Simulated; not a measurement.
## Magnetic state of Rh/1 ML Cr on Rh(001), 2 substrate layers from several starts

A self-consistent run ends on one state, which hangs on the start. Several orders of Rh/1 ML Cr on Rh(001), 2 substrate layers are therefore started and their energies compared.

Method: LDA; plane-wave spin-polarised DFT, collinear, PAW, self-consistent single point; PAW set soft_1.

## (1) Starting point

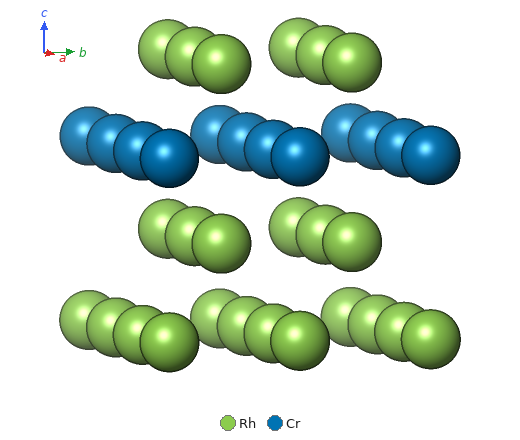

The cell as given, from the side, with the c axis up (rhodium green, chromium blue). 3×2×1 cells are drawn. Some periodic images of atoms are drawn too.

The cell holds 4 atoms: 3 Rh and 1 Cr. Cell: a = 2.684 Å, b = 2.684 Å, c = 19.516 Å, α = 90.0°, β = 90.0°, γ = 90.0°. pseudomorphic film on a typed substrate lattice, hard-sphere layer spacings, unrelaxed, 14 A of vacuum. Vacuum lies along c.

## (2) Run 1 (ferro +)

A self-consistent run from these starting moments shows which magnetic state they lead to.

All moments start parallel, the simplest order.

The input, input.yaml:

```yaml
crystal:
  lattice:
    - [2.683965, 0.0, 0.0]
    - [0.0, 2.683965, 0.0]
    - [0.0, 0.0, 19.516114]
  atoms:
    - { symbol: Rh, position: [0.0, 0.0, 0.358678] }
    - { symbol: Rh, position: [0.5, 0.5, 0.455923] }
    - { symbol: Cr, position: [0.0, 0.0, 0.548623], spin: 2.5 }
    - { symbol: Rh, position: [0.5, 0.5, 0.641322] }
magnetization:
  spin_polarized: true
kpoints:
  mp_grid: { grid: [16, 16, 1] }
hamiltonian:
  xc: lda
  pseudopotentials: { kind: paw, paw: { folder: soft_1 }, xc_functional: pbe }
scf:
  occupations: { method: fermi_dirac, width: 0.1 }
  lower_state_search: "off"
checkpoint:
  write: ground.run
  compress: false
  write_wavefunctions: false
  write_every: 100000
```

Command:

```
$ dft run input.yaml --threads 4 --pin off --max-ram 8192MiB --backend cpu --events-out ev --progress --plain --runs-dir out
```

Numbers of over 12 decimals in the logs are rounded to 6 here.

The program printed:

```text
Engine: dft, aarch64-unknown-linux-gnu
Pseudopotentials: kind: paw
Pseudopotential: Rh, paw, valence charge 17, recommended cutoff 420 eV (normal), soft_1/Rh.paw
Pseudopotential: Cr, paw, valence charge 14, recommended cutoff 420 eV (normal), soft_1/Cr.paw
Functional definition: SPW92
  exchange = slater_x
  correlation = pw_c
Crystal: 4 atoms, lattice volume = 140.588 Å³
Basis set: ecut = 420 eV, 2781 PW (Γ)
Bands: 41, of which v1, the nominal top of the filled ones, is band 33 counted from 1 (32 counted from 0)
Symmetry: 8 space group operations
Space group: P4mm (ITA 99), of the structure as read, at distance tolerance 5.2e-5 Å
Magnetic group: BNS 99.163 (UNI 823), of the structure as read, at distance tolerance 5.2e-5 Å
k-points: 45 of 256
Non-local potential: Rh, projectors of the file, l = 0: 3, l = 1: 2, l = 2: 2, l = 3: 1
Non-local potential: Cr, projectors of the file, l = 0: 3, l = 1: 2, l = 2: 3, l = 3: 1
PAW form: soft (Blöchl's): semilocal exchange-correlation on the pseudo side does not see the compensation charge
PAW frozen core: Rh, regenerated for the run's functional, and the local potential with it (the file was generated under x = pbe(κ = 0.804, μ = 0.219515), c = pbe(β = 0.066725))
PAW frozen core: Cr, regenerated for the run's functional, and the local potential with it (the file was generated under x = pbe(κ = 0.804, μ = 0.219515), c = pbe(β = 0.066725))
PAW one-centre angular grid: Rh, 590 points (default); XC on 64 Gauss nodes
PAW one-centre angular grid: Cr, 590 points (default); XC on 64 Gauss nodes
Initial density: superposition of atomic densities (neutral atoms: chi_scale 0, normalization atom)
Starting moments: Σ|m| = 2.5 μB on 1 of 4 sites
Initial wavefunctions: pseudopotential atomic-orbital guess
Functional: x = slater, c = lda
SCF iter   1: F=—  HF=-22160.086797 eV  |F-HF|=—  |Δ(HF+E_count)|=         —  Δρ=9.53e-2 (↑9.53e-2 ↓2.81e-2)  dr2=1.87e1  dr2_m=2.41e0  M=1.088 μB ∫|m|=1.433 μB  β_m=0.30  ethr=3.10e-3  ⟨swp⟩=8.7  Hψ=16991  notcnv=0
preconditioner: auto → LDOS  [metal: Δε(μ)=0.005 eV  Ē_g=5.688 eV  σ=0.100 eV  W_gap=0.01  n_scr=26 (ndim 8)  ℏωp=18.0 eV  f_vac=0.538  D(μ)=5.71/eV (n_scr^D=52)]
spin=Collinear: LDOS preconditioning applied to the charge; magnetization (m = ρ↑ − ρ↓) channel mixes plain (no charge-response kernel on spin).
SCF iter   2: F=—  HF=-22156.981656 eV  |F-HF|=—  |Δ(HF+E_count)|=    3.11e0  Δρ=4.78e-2 (↑4.78e-2 ↓1.51e-2)  dr2=5.56e0  dr2_m=7.65e-1  M=1.241 μB ∫|m|=1.585 μB  β_m=0.30  ethr=3.10e-3  ⟨swp⟩=2.7  Hψ=8103  notcnv=0  defer=23
SCF iter   3: F=—  HF=-22156.555618 eV  |F-HF|=—  |Δ(HF+E_count)|=   4.26e-1  Δρ=2.30e-2 (↑2.30e-2 ↓1.31e-2)  dr2=1.43e0  dr2_m=2.90e-1  M=1.245 μB ∫|m|=1.654 μB  β_m=0.30  ethr=3.10e-3  ⟨swp⟩=2.1  Hψ=6142  notcnv=0  defer=23
SCF iter   4: F=—  HF=-22156.515308 eV  |F-HF|=—  |Δ(HF+E_count)|=   4.03e-2  Δρ=1.94e-2 (↑1.94e-2 ↓8.64e-3)  dr2=5.13e-1  dr2_m=2.34e-1  M=1.118 μB ∫|m|=1.550 μB  β_m=0.30  ethr=2.20e-3  ⟨swp⟩=2.4  Hψ=4946  notcnv=0  defer=20
SCF iter   5: F=—  HF=-22156.531457 eV  |F-HF|=—  |Δ(HF+E_count)|=   1.61e-2  Δρ=1.57e-2 (↑1.57e-2 ↓7.77e-3)  dr2=2.82e-1  dr2_m=1.66e-1  M=1.038 μB ∫|m|=1.480 μB  β_m=0.30  ethr=7.89e-4  ⟨swp⟩=1.8  Hψ=4250  notcnv=0  defer=20
SCF iter   6: F=—  HF=-22156.537741 eV  |F-HF|=—  |Δ(HF+E_count)|=   6.28e-3  Δρ=9.07e-3 (↑8.48e-3 ↓9.07e-3)  dr2=2.37e-3  dr2_m=9.84e-2  M=0.999 μB ∫|m|=1.445 μB  β_m=0.30  ethr=4.34e-4  ⟨swp⟩=2.0  Hψ=5070  notcnv=0  defer=20
SCF iter   7: F=—  HF=-22156.549663 eV  |F-HF|=—  |Δ(HF+E_count)|=   1.19e-2  Δρ=8.18e-3 (↑8.18e-3 ↓7.91e-3)  dr2=2.46e-3  dr2_m=8.31e-2  M=0.931 μB ∫|m|=1.373 μB  β_m=0.30  ethr=3.65e-6  ⟨swp⟩=2.4  Hψ=6028  notcnv=0  defer=20
SCF iter   8: F=—  HF=-22156.559689 eV  |F-HF|=—  |Δ(HF+E_count)|=   1.00e-2  Δρ=7.62e-3 (↑7.62e-3 ↓6.94e-3)  dr2=2.67e-3  dr2_m=6.82e-2  M=0.874 μB ∫|m|=1.309 μB  β_m=0.30  ethr=3.65e-6  ⟨swp⟩=1.8  Hψ=4358  notcnv=0  defer=20
SCF iter   9: F=—  HF=-22156.567530 eV  |F-HF|=—  |Δ(HF+E_count)|=   7.84e-3  Δρ=6.62e-3 (↑6.20e-3 ↓6.62e-3)  dr2=4.57e-4  dr2_m=5.29e-2  M=0.830 μB ∫|m|=1.255 μB  β_m=0.30  ethr=3.65e-6  ⟨swp⟩=2.1  Hψ=5702  notcnv=0  defer=20
SCF iter  10: F=—  HF=-22156.573756 eV  |F-HF|=—  |Δ(HF+E_count)|=   6.23e-3  Δρ=6.04e-3 (↑6.04e-3 ↓5.77e-3)  dr2=1.04e-3  dr2_m=4.49e-2  M=0.783 μB ∫|m|=1.196 μB  β_m=0.30  ethr=7.03e-7  ⟨swp⟩=2.2  Hψ=5389  notcnv=0  defer=20
[...]
spin-set hold released at iteration 12 (site moments contracting): the magnetisation degrees of freedom join the quasi-Newton model from the next iteration; the mixer history was flushed
[...]
SCF iter  28: F=-22156.616659 eV  HF=-22156.616659 eV  |F-HF|=1.38e-10  |Δ(HF+E_count)|=  2.91e-11  Δρ=1.92e-7 (↑1.92e-7 ↓1.38e-7)  dr2=1.68e-10  dr2_m=2.42e-11  M=0.000 μB ∫|m|=0.000 μB  β_m=1.00  ethr=1.48e-12  ⟨swp⟩=1.1  Hψ=9499  notcnv=0
Mixer restart at iter 28: flushing history
SCF iter  29: F=-22156.616659 eV  HF=-22156.616659 eV  |F-HF|=6.51e-7  |Δ(HF+E_count)|=   6.97e-9  Δρ=3.56e-6 (↑3.47e-6 ↓3.56e-6)  dr2=6.57e-7  dr2_m=6.11e-12  M=0.000 μB ∫|m|=0.000 μB  β_m=1.00  ethr=1.00e-12  ⟨swp⟩=2.5  Hψ=7237  notcnv=0  defer=18  κ⁻¹=1.0e0(r=1)
iter 30 met the thresholds in force, and the SCF goes on: an eigenvalue changes by 12.85 meV, over its tolerance of 1.00 meV (output.eigenvalues, Limitations)
SCF iter  30: F=-22156.616659 eV  HF=-22156.616659 eV  |F-HF|=1.08e-8  |Δ(HF+E_count)|=   6.63e-9  Δρ=6.50e-7 (↑6.50e-7 ↓6.40e-7)  dr2=1.11e-8  dr2_m=6.07e-12  M=0.000 μB ∫|m|=0.000 μB  β_m=1.00  ethr=1.00e-12  ⟨swp⟩=1.1  Hψ=9590  notcnv=0  κ⁻¹=2.4e-3(r=2)
iter 31 met the thresholds in force, and the SCF goes on: an eigenvalue changes by 5.40 meV, over its tolerance of 1.00 meV (output.eigenvalues, Limitations)
SCF iter  31: F=-22156.616659 eV  HF=-22156.616659 eV  |F-HF|=2.42e-9  |Δ(HF+E_count)|=  2.47e-10  Δρ=5.08e-7 (↑5.08e-7 ↓4.94e-7)  dr2=2.52e-9  dr2_m=5.56e-12  M=0.000 μB ∫|m|=0.000 μB  β_m=1.00  ethr=1.00e-12  ⟨swp⟩=1.0  Hψ=9994  notcnv=0  κ⁻¹=2.5e-4(r=3)
iter 32 met the thresholds in force, and the SCF goes on: an eigenvalue changes by 12.26 meV, over its tolerance of 1.00 meV (output.eigenvalues, Limitations)
SCF iter  32: F=-22156.616659 eV  HF=-22156.616659 eV  |F-HF|=1.03e-8  |Δ(HF+E_count)|=  1.75e-10  Δρ=6.68e-7 (↑6.68e-7 ↓6.25e-7)  dr2=1.06e-8  dr2_m=4.64e-12  M=0.000 μB ∫|m|=0.000 μB  β_m=1.00  ethr=1.00e-12  ⟨swp⟩=1.0  Hψ=9333  notcnv=0  κ⁻¹=1.2e-4(r=4)
SCF iter  33: F=-22156.616659 eV  HF=-22156.616659 eV  |F-HF|=0.00e0  |Δ(HF+E_count)|=  3.06e-10  Δρ=9.25e-8 (↑5.76e-8 ↓9.25e-8)  dr2=3.00e-11  dr2_m=3.92e-12  M=0.000 μB ∫|m|=0.000 μB  ethr=1.00e-12  ⟨swp⟩=1.0  Hψ=8785  notcnv=0
WARN: the starting moments were not kept: the SCF closed with an absolute magnetisation of 9.7e-6 μB, where they sum to 2.5 μB in size (1 site). That is at most 0.1 of that sum. Measured as dr2_m measures the in/out step, that magnetisation stands 4.2e-11 eV from none, at or under the dr2_threshold of 1.0e-7 eV: it is no larger than a step whose dr2_m would equal this threshold. The system may hold no moment; this SC [...]
SCF 1 converged in 33 iterations: F = -22156.616659 eV  dr2 = 3.00e-11
  greatest PAW one-centre occupation: 1.001 electrons in one spin orbital (limit 2), on the Cr atom at site 2 (counted from 0), in its partial waves of l = 0
SCF converged after 33 iterations
an eigenvalue changed by more than its tolerance at an iteration that met the thresholds in force, so the SCF went on 5 times, its first undamped step at iteration 28: the last check found none over its tolerance
Magnetization: 0.0000 μB (32.5000 up, 32.5000 down)
Absolute magnetization: 0.0000 μB (∫|ρ↑−ρ↓|, with the PAW one-centre terms)
Spin contamination: 0.0000 ħ² per cell (⟨S²⟩ above its minimum at these occupations)
Per-site moments (μB) at R_I (Å): [(-2.856052161832465e-7, 1.107134), (-1.1120529515469817e-6, 1.081571), (5.95049858651088e-6, 1.081566), (1.4123167627964283e-6, 1.081566)]
Free energy (F): -22156.616659 eV
Harris-Foulkes:  -22156.616659 eV  (|F-HF|=0.00e0)
Internal energy: -22156.393721 eV  (E = F + TS)
E sigma→0 (E₀):  -22156.505190 eV
Entropy (-TS):   -0.222938 eV (-55.735 meV/atom)
Fermi energy:    4.793033 eV
--- Per-component energies (eV) ---
  E_band       = -1473.748795
  E_kinetic    = 1908.425098
  E_local      = -72962.649891  (includes V_loc(G=0)·N_el)
  E_nonlocal   = 962.843349
  E_hartree    = 35332.449981
  E_xc         = -712.313776
  E_vxc        = -899.490265  (∫ρ·V_xc dr)
  E_paw        = -11605.559981  (= ΣΔE_a)
  E_vpaw       = -1147.777384  (= ΣTr[D̂ρ^β])
  E_aug_tail   = 0.000741  (compensation charges beyond the density's cutoff)
  E_ewald      = 24918.178187
  E_core_change = 2.232571  (= ΣΔE_core)
  E_smearing   = -0.222938  (= −TS)
  E_closure    = 0.000000  (closes the sum)
  Σ components = -22156.616659   (vs F -22156.616659, Δ=0.00e0)
```

Wall time 49 s (4 threads of Arm Neoverse V1, shared host); peak memory 0.62 GiB.

In the SCF lines HF is the Harris–Foulkes energy and dr2 the Hartree energy of the density residual, in eV; the loop may stop once dr2 is under the threshold and the program's other checks hold. Hψ counts applications of the Hamiltonian.

The site moment vanishes on all atoms.

The run ends non-magnetic by the rule used here (no moment over 0.15 μB; the largest is 0.000).

## (3) Start 2: antiferro q=(1/2,1/2,0) +−

Wavevectors q are in fractions of the reciprocal vectors of the first cell as typed.

Opposed moments come next; the k mesh has the same density, so that energies compare.

The cell is doubled to 8 atoms to hold this order.

input.yaml, the sections that differ from step 2:

```yaml
crystal:
  lattice:
    - [5.36793, 0.0, 0.0]
    - [2.683965, 2.683965, 0.0]
    - [0.0, 0.0, 19.516114]
  atoms:
    - { symbol: Rh, position: [0.0, 0.0, 0.358678] }
    - { symbol: Rh, position: [0.5, 0.0, 0.358678] }
    - { symbol: Rh, position: [0.0, 0.5, 0.455923] }
    - { symbol: Rh, position: [0.5, 0.5, 0.455923] }
    - { symbol: Cr, position: [0.0, 0.0, 0.548623], spin: 2.5 }
    - { symbol: Cr, position: [0.5, 0.0, 0.548623], spin: -2.5 }
    - { symbol: Rh, position: [0.0, 0.5, 0.641322] }
    - { symbol: Rh, position: [0.5, 0.5, 0.641322] }
kpoints:
  mp_grid: { grid: [8, 16, 1] }
# magnetization, hamiltonian, scf, checkpoint: as in step 2
```

The program printed:

```text
[...]
Crystal: 8 atoms, lattice volume = 281.175 Å³
Basis set: ecut = 420 eV, 5497 PW (Γ)
Bands: 81, of which v1, the nominal top of the filled ones, is band 65 counted from 1 (64 counted from 0)
Symmetry: 8 space group operations
[...]
k-points: 25 of 128
[...]
Starting moments: Σ|m| = 5 μB on 2 of 8 sites
Starting magnetic order: antiferromagnet; a translation exchanges its spin sublattices: spin-degenerate at every k-point
[...]
SCF iter   1: F=—  HF=-44320.309703 eV  |F-HF|=—  |Δ(HF+E_count)|=         —  Δρ=6.70e-2 (↑6.70e-2 ↓6.70e-2)  dr2=3.26e1  dr2_m=4.40e0  M=0.000 μB ∫|m|=2.734 μB  β_m=0.30  ethr=3.10e-3  ⟨swp⟩=7.9  Hψ=8779  notcnv=0  defer=11
[...]
SCF iter  28: F=-44313.262849 eV  HF=-44313.262849 eV  |F-HF|=7.28e-11  |Δ(HF+E_count)|=   2.71e-9  Δρ=9.31e-8 (↑9.31e-8 ↓9.31e-8)  dr2=7.30e-11  dr2_m=1.22e-11  M=0.000 μB ∫|m|=2.691 μB  ethr=1.00e-12  ⟨swp⟩=1.1  Hψ=4224  notcnv=0
SCF 1 converged in 28 iterations: F = -44313.262849 eV  dr2 = 7.30e-11
[...]
SCF converged after 28 iterations
[...]
Magnetization: 0.0000 μB (65.0000 up, 65.0000 down)
Absolute magnetization: 2.7311 μB (∫|ρ↑−ρ↓|, with the PAW one-centre terms)
[...]
Per-site moments (μB) at R_I (Å): [(-0.00391819, 1.107134), (0.00391819, 1.107134), (-3.0367031131573125e-17, 1.081571), (8.560885235538369e-17, 1.081571), (1.146455, 1.081566), (-1.146455, 1.081566), (-1.0402189279081408e-16, 1.081566), (1.1006118476517804e-16, 1.081566)]
Free energy (F): -44313.262849 eV
[...]
Internal energy: -44312.824623 eV  (E = F + TS)
E sigma→0 (E₀):  -44313.043736 eV
Entropy (-TS):   -0.438225 eV (-54.778 meV/atom)
Fermi energy:    4.780583 eV
[...]
```

Wall time 56 s (4 threads); peak memory 1.1 GiB.

Site moment by atom:

```
atom  site moment (μB)
 Rh1              0.00
 Rh2              0.00
 Rh3              0.00
 Rh4              0.00
 Cr5              1.15
 Cr6             -1.15
 Rh7              0.00
 Rh8              0.00
```

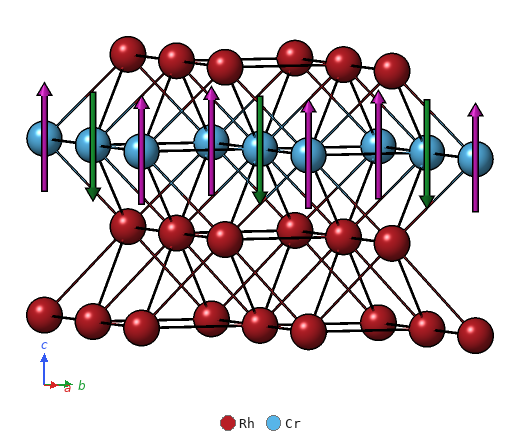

Site moment as arrows, the longest 1.15 μB. Up and down stand for the sign. Arrows give size and sign along the axis of quantisation, drawn up and down the page. The two directions have two colours. 1×2×1 cells are drawn. Some periodic images of atoms are drawn too.

The run ends antiferromagnetic, with moments up to 1.15 μB, 3.69 meV an atom below the first run in free energy.

## (4) Start 3: antiferro q=(0,1/2,0) +−

The density is converged from the given moments; the state reached depends on that start.

The cell is doubled to 8 atoms to hold this order.

This run holds the same structure in another cell (a 5.368 → 2.684 Å, b 3.796 → 5.368 Å, γ 45.0 → 90.0°).

input.yaml, the sections that differ from step 3:

```yaml
crystal:
  lattice:
    - [2.683965, 0.0, 0.0]
    - [0.0, 5.36793, 0.0]
    - [0.0, 0.0, 19.516114]
  atoms:
    - { symbol: Rh, position: [0.0, 0.0, 0.358678] }
    - { symbol: Rh, position: [0.0, 0.5, 0.358678] }
    - { symbol: Rh, position: [0.5, 0.25, 0.455923] }
    - { symbol: Rh, position: [0.5, 0.75, 0.455923] }
    - { symbol: Cr, position: [0.0, 0.0, 0.548623], spin: 2.5 }
    - { symbol: Cr, position: [0.0, 0.5, 0.548623], spin: -2.5 }
    - { symbol: Rh, position: [0.5, 0.25, 0.641322] }
    - { symbol: Rh, position: [0.5, 0.75, 0.641322] }
kpoints:
  mp_grid: { grid: [16, 8, 1] }
# magnetization, hamiltonian, scf, checkpoint: as in step 3
```

The program printed:

```text
[...]
Crystal: 8 atoms, lattice volume = 281.175 Å³
Basis set: ecut = 420 eV, 5509 PW (Γ)
Bands: 81, of which v1, the nominal top of the filled ones, is band 65 counted from 1 (64 counted from 0)
Symmetry: 4 space group operations
[...]
k-points: 45 of 128
[...]
Starting moments: Σ|m| = 5 μB on 2 of 8 sites
[...]
Free energy (F): -44313.233949 eV
[...]
Internal energy: -44312.791012 eV  (E = F + TS)
E sigma→0 (E₀):  -44313.012481 eV
Entropy (-TS):   -0.442937 eV (-55.367 meV/atom)
Fermi energy:    4.791041 eV
[...]
[key lines of the parts left out:]
SCF converged after 25 iterations
Magnetization: 0.0000 μB (65.0000 up, 65.0000 down)
```

Elapsed: 66 s, on 4 threads; peak memory 1.4 GiB.

Site moment by atom:

| atom | site moment (μB) |
| --- | --- |
| Rh1 | 0.010 |
| Rh2 | -0.010 |
| Rh3 | 0.000 |
| Rh4 | 0.000 |
| Cr5 | 0.406 |
| Cr6 | -0.406 |
| Rh7 | 0.000 |
| Rh8 | 0.000 |

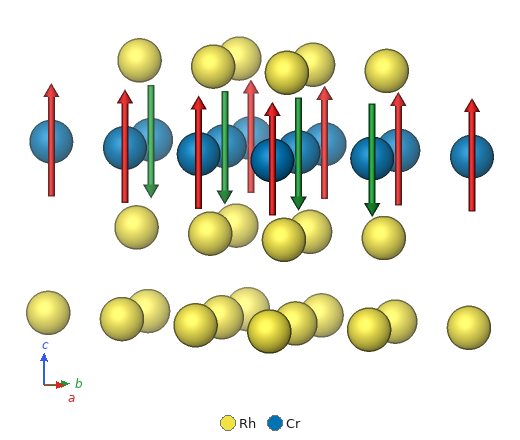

Site moment as arrows, the longest 0.406 μB. Up and down stand for the sign. Arrows give size and sign along the axis of quantisation, drawn up and down the page. The two directions have two colours. 3×1×1 cells are drawn. Some periodic images of atoms are drawn too.

The run ends antiferromagnetic, with moments up to 0.406 μB, 0.0788 meV an atom below the first run in free energy.

## (5) Energies of the orders

Lowest of the starts tried; no proof of the ground state; «order kept» is no where a typed moment turned over or fell under 0.15 μB. Ranking, by row:

```csv
typed order,final state,order kept,energy over the lowest (meV an atom),energy (meV a magnetic atom),largest moment (μB),net moment (μB a cell),atoms
"antiferro q=(1/2,1/2,0) +-",antiferromagnetic,yes,0,0,1.146,0,8
"antiferro q=(0,1/2,0) +-",antiferromagnetic,yes,3.612,14.45,0.406,0,8
ferro +,non-magnetic,no,3.691,14.77,0,0,4
```

## (6) Results

```json
{
  "lowest state found": "antiferromagnetic (typed antiferro q=(1/2,1/2,0) +−)",
  "largest site moment in that state": "1.15 μB",
  "net moment a cell in that state": "0 μB",
  "next state": "antiferromagnetic, 14.4 meV a magnetic atom higher"
}
```

In words: Of the runs that finished, the antiferromagnetic state from the start «antiferro q=(1/2,1/2,0) +−» lies lowest, with moments up to 1.15 μB, 14 meV a magnetic atom below the next, another antiferromagnetic state. 1 of 3 starts lost or turned typed moments, so their energies belong to the state reached, not the one typed.

Caveats: Only free energies at a smearing of 0.1 eV are compared; with states at the Fermi level the differences shift at zero width. Only the starts of this study were tried; further patterns, canted and longer-period orders are not in the ranking. The program's own search for lower states was off in the run that this rests on.

[Logs and program files are shortened in this print: banners, set-up blocks, solver, clock and traceback lines can be left out without a mark of their own.]

[Logs are printed without paths, hosts, clocks, repeated set-up lines and the standing remarks that a program may print on its own settings, such as how far it seeks lower states.]

[Hosts, paths, dates, database ids (printed as entryN), source tags and the programs' standing remarks are cut or masked in the printed files.]

[Where a cell is said to come from a database of computed structures, the database is the Materials Project.]
